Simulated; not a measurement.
# How many bands does the GW gap of SnS (puckered monolayer (GeS type)) need?, part 2 of 2

Wanted: a G0W0 gap for SnS (puckered monolayer (GeS type)) that is converged in bands and cutoff, or an estimate of the limit.

G0W0 on PBE, plane waves, PAW; PAW set soft_1. Known limits of the many-body steps: not at the basis limit; coarse mesh for a sheet; no spin-orbit coupling.

So far. Step 4 (1331 empty bands, screening to 110 eV): Against the run with 6×6×1 mesh, 618 empty bands, screening to 66 eV, PAW set soft_1 files, the gap moves by +0.13 eV. Step 5 (Changing the k mesh: 4×4×1 mesh, 618 empty bands …): Against the run with 6×6×1 mesh, 618 empty bands, screening to 66 eV, PAW set soft_1 files, the gap moves by +0.12 eV, while the start moved by +0.04 eV. A band edge is found at another k point on this mesh.

### 6. Changing the k mesh: 2×2×1 mesh, 618 empty bands, screening to 66 eV, PAW set soft_1 files

input.yaml reads:

```yaml
crystal:
  lattice:
    - [4.3204508104, 0.0, 0.0]
    - [0.0, 4.0691825587, 0.0]
    - [0.0, 0.0, 28.9]
  atoms:
    - { symbol: Sn, position: [0.0908277347, 0.0, 0.5493974955] }
    - { symbol: S, position: [0.5091722653, 0.5, 0.5394904104] }
    - { symbol: Sn, position: [0.5908277347, 0.5, 0.4506025045] }
    - { symbol: S, position: [0.0091722653, 0.0, 0.4605095896] }
  periodic: [true, true, false]
kpoints:
  mp_grid: { grid: [2, 2, 1] }
hamiltonian:
  xc: pbe
  pseudopotentials: { kind: paw, paw: { folder: soft_1 } }
scf:
  occupations: { method: fixed }
gw:
  n_empty_bands: 618
  ecut_chi: 66.0
  qp_bands: [v2, c2]
  qp_kpoints: band_edges
  screening: { model: contour_deformation }
```

The run is started by

```sh
$ dft run input.yaml --threads 3 --pin off --max-ram 92160MiB --backend cuda --events-out ev --progress --plain --runs-dir out --devices 1 --max-vram 13GiB
```

Numbers of over 12 decimals in the logs are rounded to 6 here.

What it wrote:

```text
GPUs: using 1 of 1 available (devices: 1).
[...]
concurrent solve slots: 2 of 3 are kept, ahead of what memory takes: no pass of the eigensolver takes more rounds on 2
[...]
GPU FFT provider: cuFFT
GPU libraries: cuBLAS 13.8.2, cuFFT 12.4.0, cuSOLVER 12.3.4
Crystal: 4 atoms, lattice volume = 508.082 Å³
Basis set: ecut = 420 eV, 9895 PW (Γ)
[...]
2    22     -2.7043    -8.5952    -3.4597   -12.3484  0.7282    -2.4082    -2.4108  root *
     3    19     -6.0846   -16.0385     2.0518   -13.6513  0.7006    -6.4251    -6.4198  root
     3    20     -6.0846   -16.0385     2.0518   -13.6513  0.7006    -6.4251    -6.4198  root
     3    21     -1.0024    -7.1328    -3.5922   -10.9799  0.7452    -0.7447    -0.7476  root
     3    22     -1.0024    -7.1328    -3.5922   -10.9799  0.7452    -0.7447    -0.7476  root
[key lines of the parts left out:]
SCF converged after 9 iterations
Free energy (F): -13853.953164 eV
Fermi energy:    -4.781475 eV
```

Wall time 9.5 s (1 × NVIDIA H100 80GB HBM3 (shared by 6 runs) with 3 threads of AMD EPYC 7R13 (Zen 3), shared host); peak memory 1.9 GiB.

This step gave:

```yaml
bands_summed: 638
plane_waves_in_the_screening_matrix: 591
g0w0_gap_on_the_mesh: 2.092 eV
k_of_the_valence_top: 0, 0, 0
k_of_the_conduction_bottom: 0, 0, 0
starting_gap_on_the_mesh: 1.852 eV
least_direct_g0w0_gap_on_the_computed_points: 2.092 eV
```

Against the run with 4×4×1 mesh, 618 empty bands, screening to 66 eV, PAW set soft_1 files, the gap moves by −0.64 eV, while the start moved by −0.03 eV.

### 7. Changing the k mesh: 8×8×1 mesh, 618 empty bands, screening to 66 eV, PAW set soft_1 files

Changes to input.yaml since step 6:

```diff
@@ -12,3 +12,3 @@
 kpoints:
-  mp_grid: { grid: [2, 2, 1] }
+  mp_grid: { grid: [8, 8, 1] }
 hamiltonian:
```

What it wrote:

```text
GPUs: using 1 of 1 available (devices: 1).
[...]
GPU FFT provider: cuFFT
GPU libraries: cuBLAS 13.8.2, cuFFT 12.4.0, cuSOLVER 12.3.4
Crystal: 4 atoms, lattice volume = 508.082 Å³
Basis set: ecut = 420 eV, 9895 PW (Γ)
Bands: 24, of which v1, the nominal top of the filled ones, is band 20 counted from 1 (19 counted from 0)
Symmetry: 4 space group operations
[...]
k-points: 25 of 64 (time reversal used)
[...]
20    22     -2.6969    -8.9771    -2.9178   -12.3629  0.7501    -2.2230    -2.2290  root *
    21    19     -5.0370   -15.9771     1.1836   -14.3344  0.7268    -5.5023    -5.4960  root
    21    20     -5.0370   -15.9771     1.1836   -14.3344  0.7268    -5.5023    -5.4960  root
    21    21     -2.5641    -7.9122    -3.2024   -11.5965  0.7533    -2.0754    -2.0822  root
    21    22     -2.5641    -7.9122    -3.2024   -11.5965  0.7533    -2.0754    -2.0822  root
[key lines of the parts left out:]
SCF converged after 9 iterations
Free energy (F): -13854.353011 eV
Fermi energy:    -4.651922 eV
```

Elapsed: 4 min, on 1 × NVIDIA H100 80GB HBM3 (shared by 6 runs) with 3 threads; peak memory 5.3 GiB.

Numbers from this step:

- bands summed: 638
- plane waves in the screening matrix: 591
- G0W0 gap on the mesh: 2.361 eV
- k of the valence top: 0.375, 0, 0
- k of the conduction bottom: 0, 0.375, 0
- starting gap on the mesh: 1.547 eV
- least direct G0W0 gap on the computed points: 2.470 eV

Against the run with 2×2×1 mesh, 618 empty bands, screening to 66 eV, PAW set soft_1 files, the gap moves by +0.27 eV, while the start moved by −0.30 eV. A band edge is found at another k point on this mesh.

### 8. The runs together

Times are wall times on 1 × NVIDIA H100 80GB HBM3 (shared by 6 runs) with 3 threads of AMD EPYC 7R13 (Zen 3), shared host, good to a factor of about two.

| mesh | files | frequency | bands summed | cutoff (eV) | start (eV) | G0W0 (eV) | time | host memory (GiB) |
| --- | --- | --- | --- | --- | --- | --- | --- | --- |
| 6×6×1 | PAW set soft_1 | contour deformation | 238 | 33 | 1.840 | 2.433 | 22 s | 1.9 |
| 6×6×1 | PAW set soft_1 | contour deformation | 638 | 66 | 1.840 | 2.611 | 60 s | 3.7 |
| 6×6×1 | PAW set soft_1 | contour deformation | 1351 | 110 | 1.840 | 2.741 | 2.6 min | 8.4 |
| 4×4×1 | PAW set soft_1 | contour deformation | 638 | 66 | 1.883 | 2.733 | 23 s | 2.6 |
| 2×2×1 | PAW set soft_1 | contour deformation | 638 | 66 | 1.852 | 2.092 | 9.5 s | 1.9 |
| 8×8×1 | PAW set soft_1 | contour deformation | 638 | 66 | 1.547 | 2.361 | 4 min | 5.3 |

The parts of the quasiparticle energy at the two band edges (eV; QP = start + Σx + Σc − Vxc):

| run | edge | start | Σx | Σc | Vxc | Z | QP |
| --- | --- | --- | --- | --- | --- | --- | --- |
| 238 bands | valence top | -4.76 | -16.65 | 1.49 | -15.13 | 0.74 | -4.79 |
| 238 bands | conduction bottom | -2.92 | -5.39 | -2.75 | -8.71 | 0.77 | -2.36 |
| 638 bands | valence top | -4.76 | -16.65 | 1.13 | -15.13 | 0.73 | -5.15 |
| 638 bands | conduction bottom | -2.92 | -5.39 | -2.93 | -8.71 | 0.77 | -2.54 |
| 1351 bands | valence top | -4.76 | -16.65 | 0.91 | -15.13 | 0.73 | -5.38 |
| 1351 bands | conduction bottom | -2.92 | -5.39 | -3.03 | -8.71 | 0.77 | -2.64 |

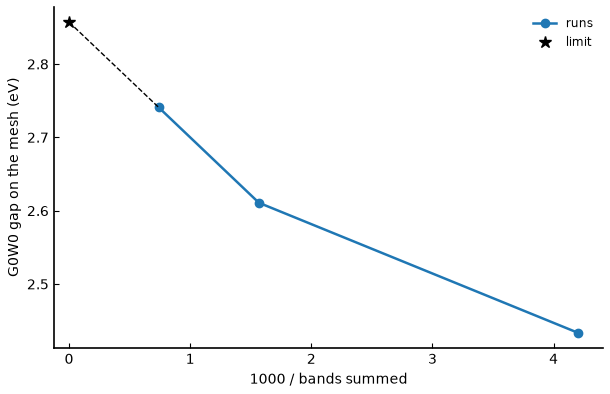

The gap against one over the number of bands; the dashed line carries the two highest rungs to the limit.

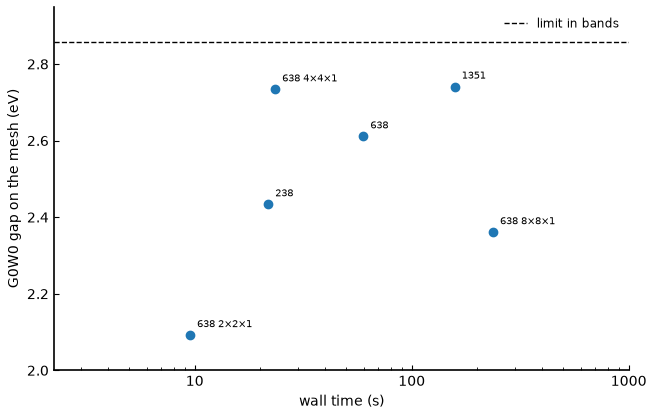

Result against wall time.

### 9. Outcome

| Quantity | Value |
| --- | --- |
| 238 bands, 33 eV | 2.433 eV |
| 638 bands, 66 eV | 2.611 eV |
| 1351 bands, 110 eV | 2.741 eV |
| estimated limit in bands and cutoff | 2.86 eV |
| mesh and start | 6×6×1, PBE |

What this shows: A line in one over the bands through the two highest rungs gives 2.86 eV, +0.12 eV from the top rung; the pair below gives 2.72 eV, so the estimate is still climbing. The rungs stand 0.42 eV (238 bands), 0.25 eV (638 bands) and 0.12 eV (1351 bands) from it. From 238 to 1351 bands the gap moves by +0.31 eV while the time grows 7.2-fold. Σc changes by −0.59 eV at the valence top and −0.28 eV at the conduction bottom, so the valence edge carries most of the change. On the 4×4×1 mesh in place of 6×6×1 the gap differs by +0.12 eV, of which +0.04 eV is already in the start. On the 2×2×1 mesh in place of 6×6×1 the gap differs by −0.52 eV, of which +0.01 eV is already in the start. On the 8×8×1 mesh in place of 6×6×1 the gap differs by −0.25 eV, of which −0.29 eV is already in the start. The 6×6×1 mesh misses a band edge: over a band path and its finer mesh (run apart) the PBE gap is 1.49 eV, so the G0W0 gap over the zone may lie about 0.35 eV below its value on the mesh. The mesh in the plane is coarse for a sheet; gap and any exciton binding can still move on denser ones. The many-body steps are scalar-relativistic: spin-orbit coupling is not in them.

[Paths, hosts, dates, memory and timing lines, banners, echoed tables and standing remarks are left out of the program output.]

[Logs are printed without paths, hosts, clocks, repeated set-up lines and the standing remarks that a program may print on its own settings, such as how far it seeks lower states.]

[Runs of the session that timed out or met a known fault of the program may be left out.]

[Cells called generated may have been cut or substituted from an entry of the Crystallography Open Database or the Materials Project.]

[Hosts, paths, dates, database ids (printed as entryN), source tags and the programs' standing remarks are cut or masked in the printed files.]
